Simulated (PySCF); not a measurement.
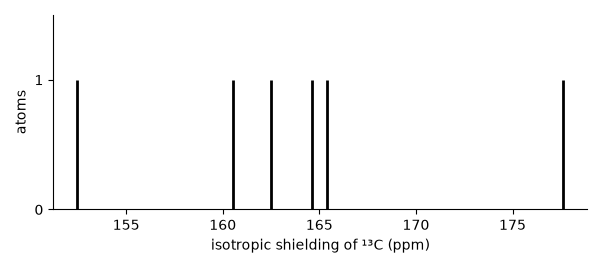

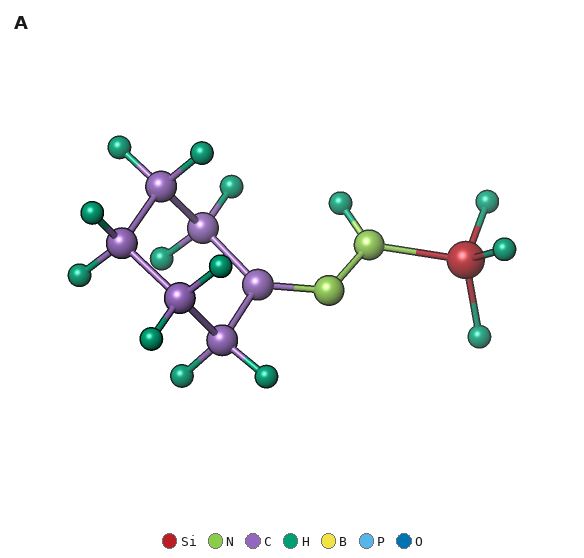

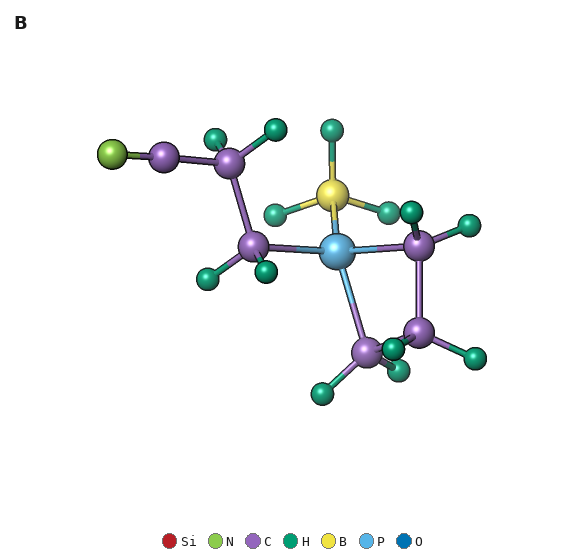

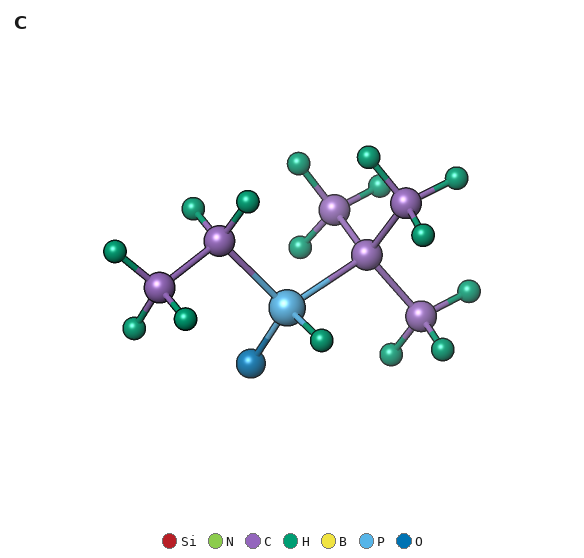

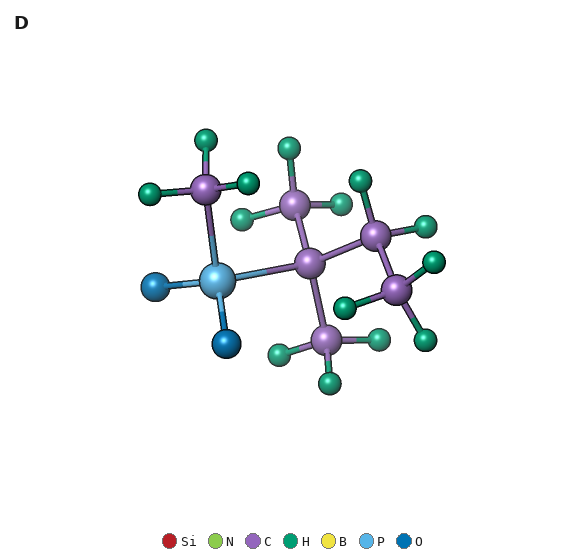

The sticks are computed shieldings of one of the molecules, for one fixed geometry (GFN2-xTB) with near-equal lines merged to their mean. Low shielding means a high chemical shift. Method: GIAO PBE0/pcSseg-1 NMR shielding, non-relativistic, gas phase (PySCF 2.14.0).

> Match the spectrum to a structure.

C, `CC[P@@H](=O)C(C)(C)C`. Its 6 C atoms give lines at 152.5, 160.5, 162.5, 164.6, 165.4, 177.6 ppm.

The geometry is semi-empirical. Around B, P, Si such bond lengths and angles can be off by a tenth of an ångström or more and by several degrees, and values that hang on the shape move with them.

Time and hardware: 4 timed runs behind this (PBE0/pcSseg-1 NMR shielding; inputs of 22 to 23 atoms) needed 2.1 to 3.1 min of wall time each, on one thread (processor not recorded).
